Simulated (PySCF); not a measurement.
**Run report: CH₂SSi, geometry relaxation**

The run: geometry relaxation of CH₂SSi. Method and program: RKS PBE0-D4/def2-TZVP, density fitting (PySCF 2.14.0).

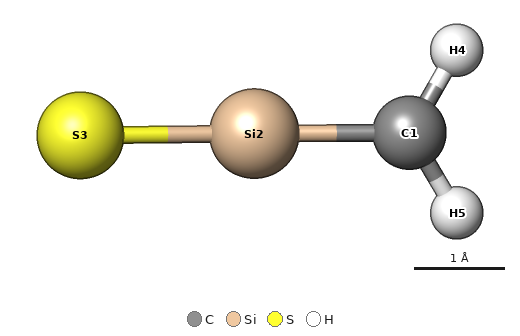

Fig. 1: The starting structure (ball-and-stick view, seen at a tilt; atoms are numbered from 1 in the order of the input).

**Key numbers**

```json
{"quantity": "outcome", "value": "converged"}
{"quantity": "total energy", "value": "−19773.8366 eV"}
{"quantity": "largest force (length of the vector) at the end", "value": "0.009 eV/Å"}
{"quantity": "hardware", "value": "2 threads of Arm Neoverse V1, 23 GiB of memory available, shared host"}
{"quantity": "wall time", "value": "63 s (CPU time 2 min)"}
{"quantity": "peak memory", "value": "1.1 GiB"}
```

**Input file**
```python
import json, numpy as np
from pyscf import gto, scf, dft, mp, cc
EV, BOHR = 27.211386245988, 0.529177210903
mol = gto.M(atom="""
C -0.437380 0.561840 -0.508870
Si 0.495750 -0.549840 0.465610
S 1.677690 -1.779750 1.473310
H -0.612950 1.572240 -0.172840
H -1.123110 0.195510 -1.257210
""", basis="def2-tzvp", charge=0, spin=0, max_memory=4335, verbose=0)
def mean_field(mol, dm=None):
    mf = dft.RKS(mol, xc="pbe0").density_fit()
    mf.conv_tol = 1e-9; mf.grids.level = 4
    mf.kernel(dm0=dm)
    if not mf.converged: mf = mf.newton().run(mf.mo_coeff, mf.mo_occ)
    assert mf.converged
    return mf
def d4(mol):
    from pyscf.dispersion.dftd4 import DFTD4Dispersion
    real = gto.M(atom=[(mol.atom_pure_symbol(i), mol.atom_coord(i)) for i in range(5)], unit='B', charge=mol.charge, spin=None, basis='def2-svp', verbose=0)
    r = DFTD4Dispersion(real, xc="pbe0", atm=True).get_dispersion(grad=True); return r["energy"], r["gradient"]
def energy_and_gradient(mol, dm=None):
    mf = mean_field(mol, dm); e, g = d4(mol)
    return mf, (mf.e_tot + e) * EV, (mf.nuc_grad_method().kernel()[:5] + g) * EV / BOHR
out = {}
# rational-function steps on a BFGS-updated Hessian; the first Hessian (eV/A^2) comes from GFN2-xTB
H = np.load("h0.npy"); x = mol.atom_coords(unit="A").ravel(); dm = old = None; trust = 0.2; steps = []
for it in range(90):
    mol.set_geom_(x.reshape(-1, 3), unit="A"); mf, e, g = energy_and_gradient(mol, dm); g = g.ravel(); dm = mf.make_rdm1()
    print(f"relax step {it + 1}: E = {e:.6f} eV, largest force component {abs(g).max():.4f} eV/A", flush=True); steps.append([e, x.reshape(-1, 3).tolist(), (-g).reshape(-1, 3).tolist()])
    if abs(g).max() < 0.008: out['converged'] = True; break
    if old is not None:
        s, z = x - old[0], g - old[1]
        if s @ z > 1e-8: H = H + np.outer(z, z) / (s @ z) - np.outer(H @ s, H @ s) / (s @ H @ s)
        trust = max(0.03, trust / 2) if e > old[2] + 1e-4 else min(0.35, trust * 1.3)
    w, V = np.linalg.eigh(H); w = np.maximum(abs(w), 0.08); f = V.T @ g; M = np.diag(np.append(w, 0.0)); M[-1, :-1] = M[:-1, -1] = f
    dx = V @ (-f / (w - np.linalg.eigvalsh(M)[0])); big = np.linalg.norm(dx.reshape(-1, 3), axis=1).max(); dx *= min(1, trust / big)
    old = (x, g, e); x = x + dx
out.update(energy=e, forces=steps[-1][2], positions=steps[-1][1], steps=steps)
out['s2'] = mf.spin_square()[0]; out['nelec'] = mol.nelec
print(f"Total energy {out['energy']:.6f} eV, <S^2> {out['s2']:.4f}")
json.dump(out, open("out.json", "w"), default=float)
```

Launched with:
```bash
OMP_NUM_THREADS=2 python run.py
```

**The program's output**
```
relax step 1: E = -19773.702978 eV, largest force component 1.1188 eV/A
relax step 2: E = -19773.814725 eV, largest force component 0.4893 eV/A
relax step 3: E = -19773.784423 eV, largest force component 0.5502 eV/A
relax step 4: E = -19773.832323 eV, largest force component 0.1962 eV/A
relax step 5: E = -19773.835195 eV, largest force component 0.1791 eV/A
relax step 6: E = -19773.836400 eV, largest force component 0.0555 eV/A
relax step 7: E = -19773.836547 eV, largest force component 0.0284 eV/A
relax step 8: E = -19773.835810 eV, largest force component 0.2139 eV/A
relax step 9: E = -19773.836587 eV, largest force component 0.0071 eV/A
```

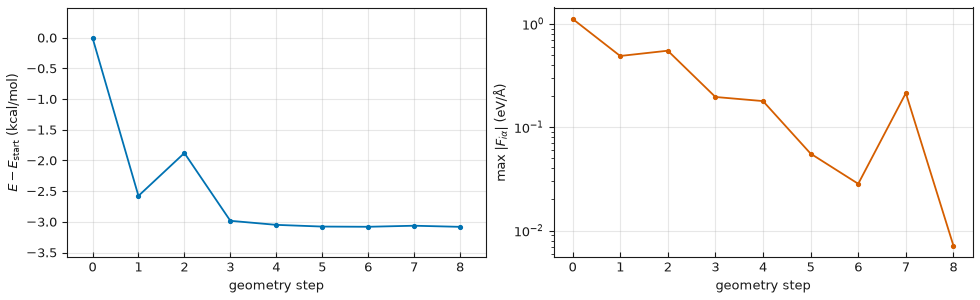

Fig. 2: Progress of the relaxation, step by step (the first geometry is step 0 here and step 1 in the log).

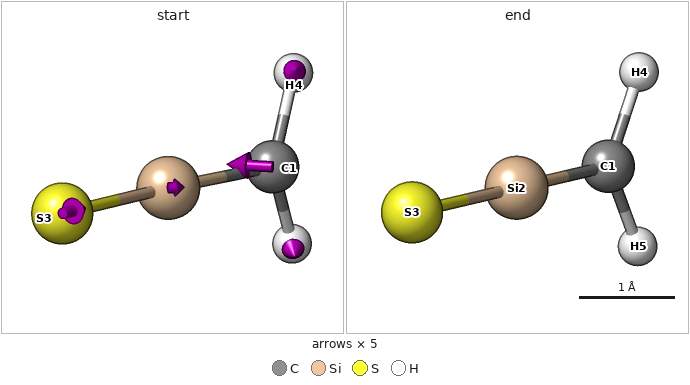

Fig. 3: Before (left) and after (right) the relaxation, at one scale (ball-and-stick view, seen at a tilt). The pink arrows give the displacements, magnified 5 times. After 8 geometry steps the energy has fallen by 3.08 kcal/mol. The largest force component goes from 1.1 to 0.0071 eV/Å. C1 moves most after the best rigid fit: 0.10 Å. By element the largest moves are C 0.10 Å, S 0.09 Å, H 0.06 Å, Si 0.04 Å. Among the contacts that change: C1–Si2 1.748 → 1.682 Å, Si2–S3 1.981 → 1.922 Å. Among the angles that change: C1–Si2–S3 175.4° → 179.9°, H4–C1–H5 115.5° → 118.7°. (Atoms are counted from 1 in the order of the input.)

```
Total energy -19773.836587 eV, <S^2> 0.0000
```

**Trajectory as extended XYZ (Å, eV, eV/Å), 9 frames, from step=1 to step=9**
```
5
Properties=species:S:1:pos:R:3:forces:R:3 step=1 energy=-19773.70298
C    -0.4374    0.5618   -0.5089    0.8909  -1.1188   1.0109
Si    0.4958   -0.5498    0.4656   -0.1610   0.2017  -0.1838
S     1.6777   -1.7797    1.4733   -0.9401   1.0429  -0.8831
H    -0.6129    1.5722   -0.1728    0.1817   0.1441   0.1905
H    -1.1231    0.1955   -1.2572    0.0283  -0.2698  -0.1346
5
Properties=species:S:1:pos:R:3:forces:R:3 step=2 energy=-19773.81473
C    -0.5218    0.5188   -0.4141    0.1839  -0.0680  -0.0014
Si    0.4858   -0.5405    0.4583   -0.1154   0.2170  -0.2217
S     1.6554   -1.7380    1.4305   -0.2953   0.2468  -0.1749
H    -0.5474    1.5895   -0.1790    0.0050  -0.4893  -0.0312
H    -1.0727    0.1706   -1.2960    0.2217   0.0936   0.4290
5
Properties=species:S:1:pos:R:3:forces:R:3 step=3 energy=-19773.78442
C    -0.3894    0.5501   -0.5159   -0.3461   0.2106  -0.1130
Si    0.4501   -0.5194    0.4482    0.0130  -0.0463   0.0544
S     1.6026   -1.6908    1.3952    0.5489  -0.5502   0.4407
H    -0.5726    1.5325   -0.1124   -0.0731   0.2901  -0.1152
H    -1.0923    0.1289   -1.2162   -0.1429   0.0960  -0.2669
5
Properties=species:S:1:pos:R:3:forces:R:3 step=4 energy=-19773.83232
C    -0.4563    0.5350   -0.4655    0.1204  -0.1898   0.1886
Si    0.4757   -0.5295    0.4491    0.0007   0.0210  -0.0272
S     1.6318   -1.7207    1.4193   -0.0039   0.0057  -0.0053
H    -0.5672    1.5594   -0.1511   -0.0156   0.1962   0.0126
H    -1.0863    0.1578   -1.2536   -0.1017  -0.0330  -0.1689
5
Properties=species:S:1:pos:R:3:forces:R:3 step=5 energy=-19773.83519
C    -0.4848    0.5219   -0.4363   -0.0890   0.1149  -0.1029
Si    0.4820   -0.5322    0.4500    0.0192   0.0024  -0.0125
S     1.6020   -1.7340    1.4521   -0.0470   0.0365  -0.0243
H    -0.5412    1.5775   -0.1813    0.0207  -0.1791  -0.0106
H    -1.0620    0.1696   -1.2880    0.0961   0.0254   0.1499
5
Properties=species:S:1:pos:R:3:forces:R:3 step=6 energy=-19773.83640
C    -0.4867    0.5244   -0.4385    0.0321  -0.0555   0.0442
Si    0.4914   -0.5276    0.4389   -0.0233   0.0355  -0.0336
S     1.6330   -1.7222    1.4210   -0.0005  -0.0029   0.0037
H    -0.5617    1.5670   -0.1604   -0.0012   0.0237   0.0004
H    -1.0806    0.1617   -1.2668   -0.0071  -0.0007  -0.0151
5
Properties=species:S:1:pos:R:3:forces:R:3 step=7 energy=-19773.83655
C    -0.4892    0.5229   -0.4367    0.0111   0.0172   0.0284
Si    0.4920   -0.5267    0.4373   -0.0034   0.0076  -0.0115
S     1.6256   -1.7237    1.4260    0.0003  -0.0020   0.0036
H    -0.5544    1.5697   -0.1672    0.0010  -0.0176  -0.0064
H    -1.0800    0.1626   -1.2683   -0.0091  -0.0051  -0.0144
5
Properties=species:S:1:pos:R:3:forces:R:3 step=8 energy=-19773.83581
C    -0.4946    0.5234   -0.4302   -0.1121  -0.1389  -0.2139
Si    0.4952   -0.5252    0.4323    0.0286  -0.0160   0.0348
S     1.6175   -1.7239    1.4320   -0.0027  -0.0032  -0.0049
H    -0.5742    1.5643   -0.1557   -0.0069   0.0977   0.0327
H    -1.0526    0.1690   -1.2941    0.0930   0.0605   0.1511
5
Properties=species:S:1:pos:R:3:forces:R:3 step=9 energy=-19773.83659
C    -0.4932    0.5225   -0.4346    0.0042   0.0045   0.0071
Si    0.4950   -0.5253    0.4335   -0.0026   0.0030  -0.0037
S     1.6260   -1.7227    1.4246    0.0004  -0.0006   0.0009
H    -0.5569    1.5695   -0.1673    0.0002  -0.0052  -0.0014
H    -1.0791    0.1631   -1.2706   -0.0023  -0.0016  -0.0032
```
